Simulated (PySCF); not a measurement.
**C$_{5}$H$_{12}$N$_{2}$: density, localisation and related maps**

Input file:

```
{"job": {"kind": "nmr", "xc": "PBE0", "basis": "pcSseg-1"}, "charge": 0, "multiplicity": 1}
C     -1.360005     0.257864    -1.144299
C     -0.542778    -0.002100     0.130062
N     -1.383786    -0.253422     1.291435
C      0.442278    -1.177648    -0.062699
C      1.826630    -0.569236     0.231652
N      1.718366     0.852349    -0.056751
C      0.397376     1.197936     0.435663
H     -0.706337     0.500113    -1.979717
H     -1.945306    -0.622514    -1.408608
H     -2.043697     1.092572    -0.990921
H     -1.949852     0.563151     1.496884
H     -2.014132    -1.027723     1.109770
H      0.207750    -1.991126     0.619944
H      0.397606    -1.553470    -1.085377
H      2.057666    -0.668777     1.295113
H      2.628973    -1.025588    -0.347056
H      1.748309     0.992087    -1.064023
H      0.463786     1.311468     1.521383
H      0.047351     2.133313     0.000082
```

Launched as:

```sh
OMP_NUM_THREADS=1 python probes_run.py task.json out
```

Geometry: GFN2-xTB.

Method: PBE0/pcSseg-1, SCF density, gas phase, non-relativistic in PySCF 2.14.0.

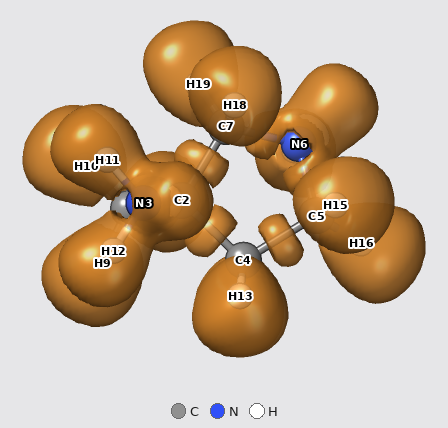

Figure 1. Isosurface of the electron localisation function at 0.75 (orange), seen at a tilt. Only the valence region is drawn (cores and ρ < 0.01 e/Å³ removed).

Identify the bonds, lone pairs and shells in this picture.

At this value the surface marks out four regions between bonded C–C atoms (shared pairs), nine regions around hydrogen nuclei and two joined regions spread over several atoms (H, N), in which their bonds and any lone pairs are merged. Along the contacts the grid gives the following. C–N (1.45 Å): the ELF peaks at about 0.95 between the atoms, as expected for localised, covalent bonding. C–C (1.54 Å): the ELF peaks at about 0.95 between the atoms; a covalent bond.

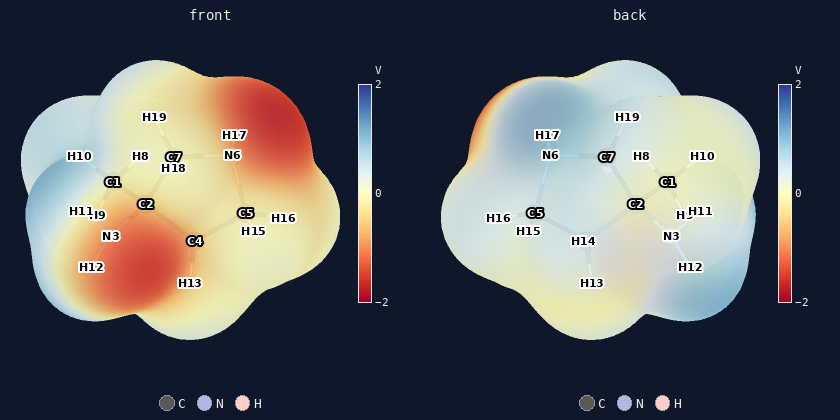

Figure 2. The electrostatic potential painted on the density surface at 0.001 e/bohr³, seen from the front and from behind; the colour scale runs from red (negative) to blue (positive).

Which sites attract a positive test charge, and which a negative one?

A positive charge is drawn to the negative regions and a negative charge to the positive ones. The most negative region (about −1.7 V) lies over N6, the most positive (about +1.1 V) over H11, H12 and H17. N6 is a likely acceptor of a hydrogen bond.

What dipole moment does the calculation give?

Its dipole moment is 2.30 D.

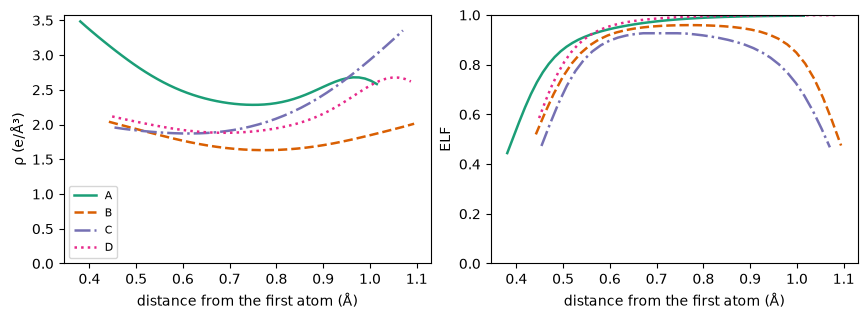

Figure 3. Electron density and ELF along straight lines between neighbouring atoms. The curves leave out the atomic cores.

Which curve belongs to which contact (C–C, C–H, C–N and N–H)? The first atom named is at distance zero.

Curve A: N–H (1.01 Å): ρ at the midpoint is about 2.8 e/Å³; the ELF climbs to about 1 towards the hydrogen, as it does in any bond to H: a covalent bond by its length. Curve B: C–C (1.54 Å): ρ is about 1.6 e/Å³ halfway; the ELF peaks at about 0.95 between the atoms, as expected for a covalent bond. Curve C: C–N (1.45 Å): ρ at the midpoint is about 1.9 e/Å³; the ELF peaks at about 0.95 between the atoms, as expected for a covalent bond. Curve D: C–H (1.09 Å): ρ at the midpoint is about 2 e/Å³; the ELF climbs to about 1 towards the hydrogen (a covalent bond by its length).

Run time: the PBE0/pcSseg-1 NMR shielding run behind this (19 atoms in its input) needed 53 s of wall time on one thread (processor not recorded).
